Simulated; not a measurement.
**CH$_{6}$InNS: density, localisation and related maps**

```yaml
atoms:
  - { symbol: In, position_ang: [-1.1469, 0.1363, 0.1006] }
  - { symbol: N, position_ang: [0.6636, -0.4921, -1.4916] }
  - { symbol: S, position_ang: [-2.7361, -0.1510, -1.4218] }
  - { symbol: H, position_ang: [-0.0172, -0.6405, -2.2349] }
  - { symbol: C, position_ang: [0.0271, 0.5234, 1.8257] }
  - { symbol: H, position_ang: [1.3251, 0.2124, -1.7982] }
  - { symbol: H, position_ang: [1.1731, -1.3566, -1.3467] }
  - { symbol: H, position_ang: [-0.6057, 0.8190, 2.6619] }
  - { symbol: H, position_ang: [0.7347, 1.3251, 1.6098] }
  - { symbol: H, position_ang: [0.5823, -0.3760, 2.0953] }
```

The product side of a reaction path; geometry: PBE0-D4/def2-TZVP; core potentials replace the inner electrons of In.

Theory: RKS PBE0-D4/def2-TZVPP.

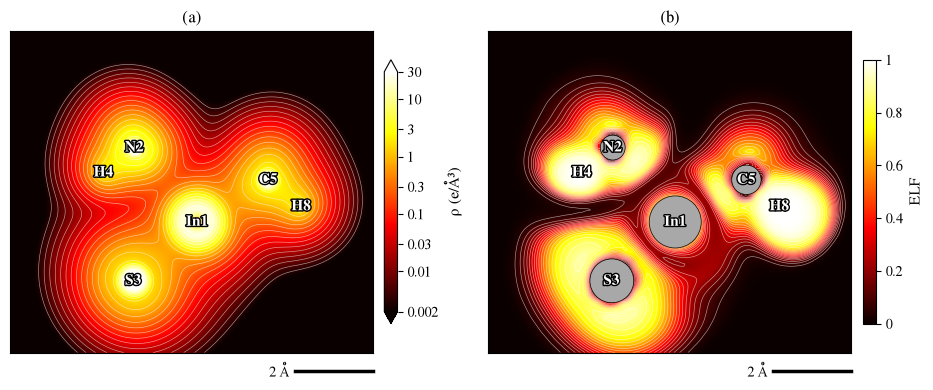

Figure 1. (a) electron density; (b) electron localisation function on the plane of atoms N2, In1 and S3. Grey discs cover the atomic cores in the ELF map.

Q: Describe what can be read from this map.

A: Atoms in the plane: In, N, S, H and C.
C–In (2.12 Å): ρ is about 0.72 e/Å³ halfway; the ELF peaks at about 0.90 in the valence shell of C, 0.7 Å from its nucleus, and drops to about 0.20 between the two atoms.
In–S (2.22 Å): ρ is about 0.74 e/Å³ halfway; the ELF peaks at about 0.70 in the valence shell of S, 0.9 Å from its nucleus, and drops to about 0.20 between the two atoms.
In–N (2.49 Å): ρ is about 0.28 e/Å³ halfway; the ELF peaks at about 0.95 in the valence shell of N, 0.7 Å from its nucleus, and drops to about 0.10 between the two atoms.
N–H (1.02 Å): ρ is about 2.9 e/Å³ halfway; the ELF climbs to about 1 towards the hydrogen, as it does in any bond to H; a covalent bond by its length.
C–H (1.09 Å): the density is about 2 e/Å³ at the midpoint; the ELF climbs to about 1 towards the hydrogen; an ordinary covalent bond to hydrogen.
The ELF also peaks beside S3, away from the bonds: lone-pair regions.

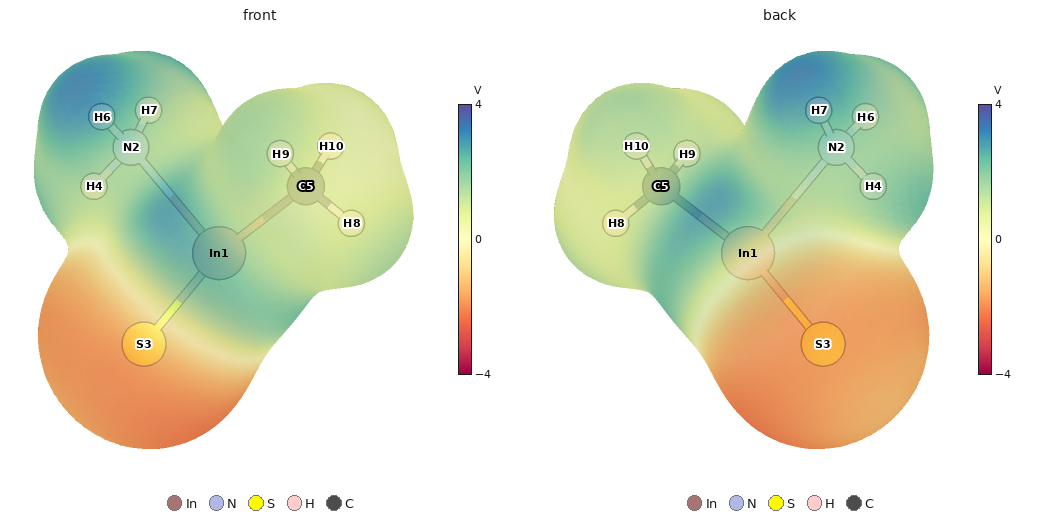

Figure 2. The electrostatic potential painted on the density surface at 0.004 e/bohr³, seen from the front and from behind; red is negative and blue positive.

Q: Where is the surface potential most negative and most positive?

A: The most negative region (about −2.2 V) lies over S3, the most positive (about +3.3 V) over H6 and H7.

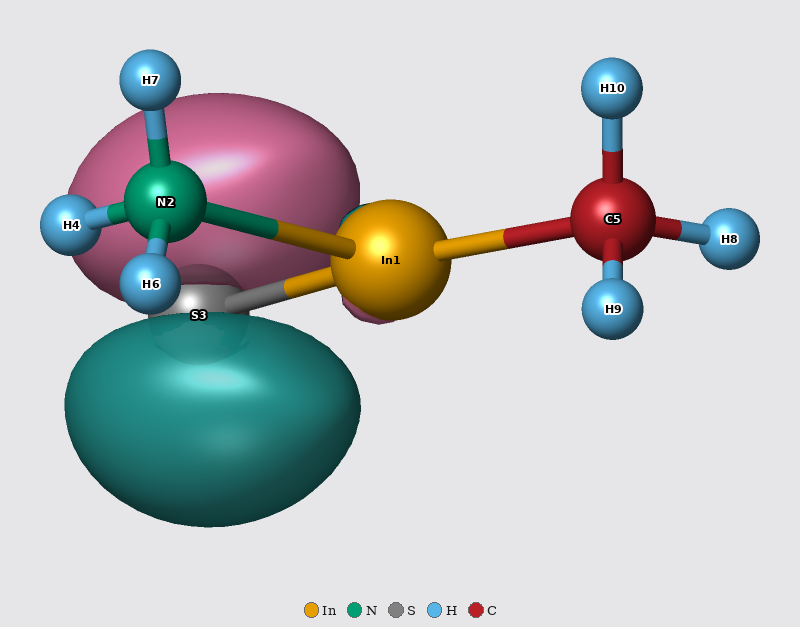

Figure 3. The HOMO−1 at ±0.15 Å⁻³ᐟ² (teal and pink are the two phases), seen from one side.

Q: Where does this orbital lie, and at what energy?

A: Its weight (Hirshfeld) is mainly on S3 (about 80 %) and In1 (about 20 %). Its energy is −5.87 eV.

Timing: the PBE0-D4/def2-TZVPP run behind this (10 atoms in its input) needed 3.1 s of wall time on 4 threads of Arm Neoverse V1. Command: `dft run in.yaml --threads 4 --pin off --events-out ev --progress --plain --max-ram 9574MiB`. The host was shared, so the time is rough. The program was a development build.
